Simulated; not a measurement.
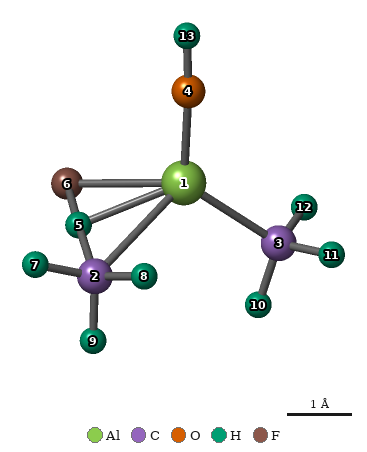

This is the input geometry for a constrained relaxation of C₂H₈AlFO. Style: ball-and-stick. Shown at a tilt.

The reaction that was planned forms Al1–F6, C2–H5 and breaks Al1–C2, H5–F6 (atoms numbered from 1 in input order).

Method: RKS PBE0-D4/def2-SVP.

Input file:
```yaml
crystal:
  periodic: [false, false, false]
  atoms:
    - {symbol: Al, position_ang: [-0.611300, 0.225700, -0.083700]}
    - {symbol: C, position_ang: [1.212500, -0.123300, 1.257400]}
    - {symbol: C, position_ang: [-0.244100, -0.326600, -1.944300]}
    - {symbol: O, position_ang: [-1.472200, 1.530900, 0.404100]}
    - {symbol: H, position_ang: [-0.033500, -0.752400, 1.287800]}
    - {symbol: F, position_ang: [-1.094900, -1.337300, 1.248600]}
    - {symbol: H, position_ang: [1.326200, 0.016000, 2.332100]}
    - {symbol: H, position_ang: [1.587500, 0.802700, 0.805600]}
    - {symbol: H, position_ang: [1.892700, -0.913600, 0.943200]}
    - {symbol: H, position_ang: [0.407000, -1.201300, -1.978000]}
    - {symbol: H, position_ang: [0.239600, 0.464600, -2.518600]}
    - {symbol: H, position_ang: [-1.158500, -0.590500, -2.479800]}
    - {symbol: H, position_ang: [-2.050900, 2.205100, 0.725500]}
basis:
  gaussian: {orbitals: def2-SVP}
hamiltonian: {xc: pbe0, dispersion: d4}
relax: {f_tol: 0.04, max_steps: 150, escape_saddle: false, constraints: [{distance: [0, 5]}, {distance: [1, 4]}, {distance: [0, 1]}, {distance: [4, 5]}]}
```

Launched with:
```bash
dft run in.yaml --threads 8 --pin off --events-out ev --progress --plain --max-ram 19148MiB
```

**Where does the constrained relaxation end?**

Over 17 accepted moves (21 points after the start) the energy falls by 5.34 kcal/mol. The largest force component left free by the constraints goes from 1 to 0.019 eV/Å. The line search rejected the trial steps at points 8, 12, 18, 19 of the run, counted from 0. The forces were under the threshold at step 9 (counted from 0), but the run went on from there. The largest move after the best rigid fit is that of H7, 0.58 Å. Largest moves by element: H 0.58 Å, O 0.17 Å, F 0.10 Å, C 0.06 Å, Al 0.06 Å. Some distances before and after: Al1–H5 1.781 → 1.908 Å, Al1–O4 1.638 → 1.695 Å, Al1–C3 1.975 → 1.926 Å, C2–H8 1.096 → 1.110 Å. Bond angles that change, for instance: Al1–O4–H13 172.7° → 127.6°, Al1–C2–H9 116.0° → 131.5°, Al1–C2–H7 129.9° → 115.3°. The run took 58 s on 8 threads of Intel Xeon @ 2.50GHz, on a shared host.

History of the run:

```csv
step,"E − E(0), kcal/mol","largest force component, eV/Å",note
0,0.00,1.0040,
1,-2.59,0.4296,
2,-2.88,0.1693,
3,-3.11,0.1620,
4,-3.37,0.9085,
5,-3.82,0.5896,
6,-4.90,0.2015,
7,-4.92,0.1772,
8,-4.02,1.8612,rejected
9,-5.12,0.0203,
10,-5.14,0.0873,
11,-5.15,0.0595,
12,-5.14,0.1302,rejected
13,-5.18,0.0242,
14,-5.21,0.1095,
15,-5.24,0.0630,
16,-5.26,0.0854,
17,-5.32,0.0552,
18,-5.26,0.2561,rejected
19,-5.31,0.0673,rejected
20,-5.33,0.0125,
21,-5.34,0.0187,
```

Final geometry:

```xyz
13

Al   -0.6365    0.2283   -0.1383
C     1.1529   -0.1029    1.2528
C    -0.2307   -0.2890   -1.9481
O    -1.4841    1.6380    0.2711
H    -0.0213   -0.8563    1.3065
F    -1.1082   -1.3716    1.1539
H     1.1820    0.5410    2.1431
H     1.6008    0.4657    0.4114
H     1.8221   -0.9668    1.3867
H     0.4150   -1.1803   -1.9794
H     0.2866    0.5273   -2.4781
H    -1.1494   -0.5165   -2.5118
H    -1.8292    1.8831    1.1300
```

The end point in the same view:

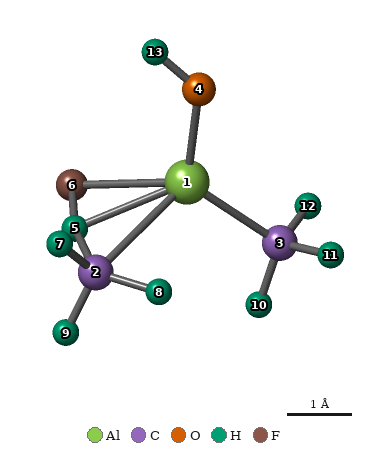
